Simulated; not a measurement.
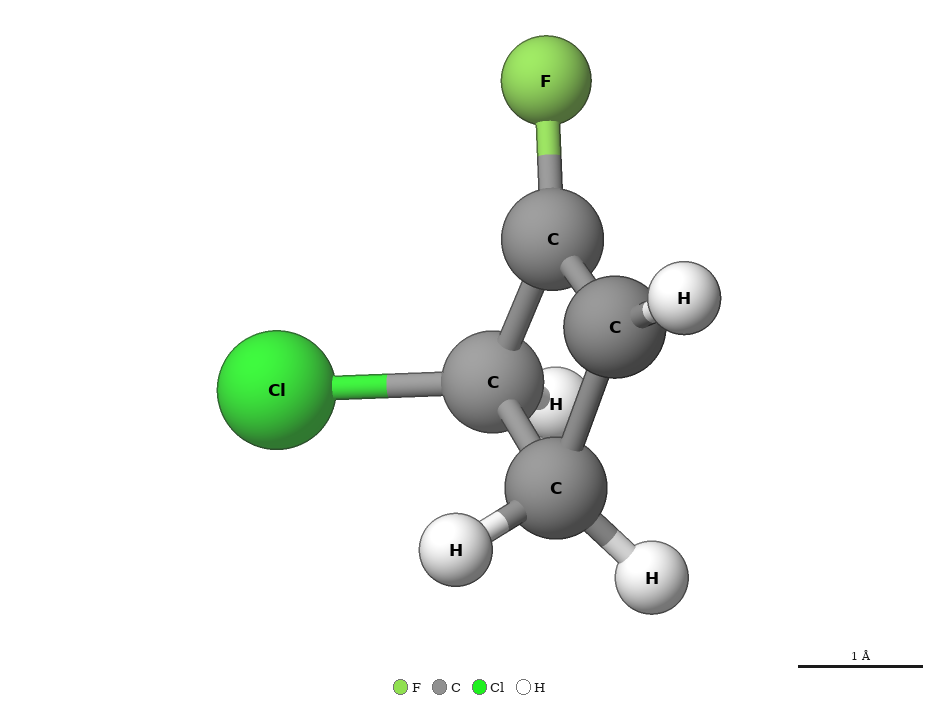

The picture shows the input geometry.

Input:

```yaml
crystal:
  periodic: [false, false, false]
  atoms:
    - {symbol: F, position_ang: [2.239489, 0.559888, -0.646798]}
    - {symbol: C, position_ang: [1.064587, 0.129286, -0.241707]}
    - {symbol: C, position_ang: [0.651217, -0.908943, 0.476149]}
    - {symbol: C, position_ang: [-0.795797, -0.472441, 0.367724]}
    - {symbol: C, position_ang: [-0.280980, 0.689855, -0.529846]}
    - {symbol: Cl, position_ang: [-0.600901, 2.339358, 0.051292]}
    - {symbol: H, position_ang: [1.134951, -1.758225, 0.936599]}
    - {symbol: H, position_ang: [-1.247388, -0.115582, 1.293941]}
    - {symbol: H, position_ang: [-1.475455, -1.164205, -0.135660]}
    - {symbol: H, position_ang: [-0.606724, 0.649708, -1.568794]}
basis:
  gaussian: {orbitals: "6-31G*"}
hamiltonian: {xc: {name: revPBE}, dispersion: d3bj}
md: {timestep: 1 fs, n_steps: 30, ensemble: nvt_langevin, temperature: 1500, initial_velocities: maxwell_boltzmann, friction: 0.01, seed: 642}
```

Command:

```sh
dft run in.yaml --threads 4 --pin off --events-out ev --progress --plain --max-ram 10444MiB
```

Result (its end):

```
mean field -19445.09417430 eV, -714.5940305473 hartree, gradient 1.3e-5 eV, S^2 0.000000; 0 other end points of the search recorded, 0 dependent functions left out
the calculation of the forces begins
reference -19445.09420173 eV, -714.5940315554 hartree; 27, 27 occupied and 75, 75 virtual orbitals, 1183 factors
1183 factors; their error is unknown
mean field -19445.09417430 eV, -714.5940305473 hartree, gradient 1.3e-5 eV, S^2 0.000000; 1 other end points of the search recorded, 0 dependent functions left out
the calculation of the forces begins
reference -19445.09420173 eV, -714.5940315554 hartree; 27, 27 occupied and 75, 75 virtual orbitals, 1183 factors
md step    30: t =    30.00 fs  T =   717.8 K  F+E_penalty+E_count = -19445.66691538 eV  E_kin = 0.927880 eV  (55 SCF iters, 3 dispersion substeps)
Total energy: -19445.66694281 eV, -714.6150794018 hartree
Atom 0 at     2.243900     0.613304    -0.728001 Å, force    -2.013719     0.027090     0.888487 eV/Å
Atom 1 at     0.984521     0.190643    -0.243347 Å, force     5.055151    -3.557704    -0.390378 eV/Å
Atom 2 at     0.697916    -1.057024     0.338028 Å, force    -0.696778     1.710726     0.336028 eV/Å
Atom 3 at    -0.848025    -0.595245     0.170389 Å, force     0.964803    -2.148547    -0.637644 eV/Å
Atom 4 at    -0.315587     0.660369    -0.503192 Å, force    -3.786573     2.639360    -3.116717 eV/Å
Atom 5 at    -0.606954     2.401755     0.156656 Å, force    -0.118682    -0.468228     0.469553 eV/Å
Atom 6 at     1.258395    -1.932582     0.896598 Å, force    -1.125211     1.756324    -1.461575 eV/Å
Atom 7 at    -1.419416    -0.481691     1.037118 Å, force    -0.880119     0.545800     2.039055 eV/Å
Atom 8 at    -1.472953    -1.245672    -0.500797 Å, force     0.575943     0.316533     0.040714 eV/Å
Atom 9 at    -0.882243     0.855613    -1.564483 Å, force     2.025186    -0.821355     1.832476 eV/Å
Dipole moment:    -0.208263    -0.589310    -0.007532 e Å
```

The calculation finished and met its thresholds.

The run behind this (10 atoms in its input) took 18 s of wall time on 4 threads of Intel Xeon 6975P-C. The host was shared, so the time is rough. The program was a development build.
